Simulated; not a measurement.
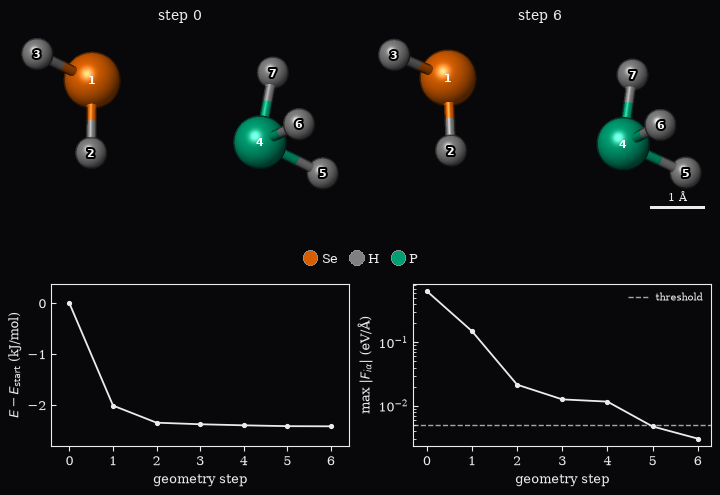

First and last geometry of a relaxation of PH5Se, with the history of the run. Style: ball-and-stick. Shown at a tilt.

Method: RKS PBE0-D4/def2-TZVP. Set-up: force threshold 0.005 eV/Å; at most 200 steps.

Read the history and describe the run.

It converged. Se1 moves most after the best rigid fit: 0.089 Å. Largest moves by element: Se 0.089 Å, H 0.071 Å, P 0.068 Å. Among the contacts that change: Se1–P4 3.472 → 3.627 Å, P4–H5 1.443 → 1.420 Å, Se1–H3 1.488 → 1.469 Å, Se1–H2 1.483 → 1.465 Å. The energy falls by 2.41 kJ/mol in 6 geometry steps. Largest force component: 0.64 eV/Å at the start, 0.003 eV/Å at the end. The run took roughly 30 core-seconds on a shared host.

Limits of the set-up: the start holds two separate molecules, 3.5 Å apart at their closest, whose relative position is a soft coordinate.
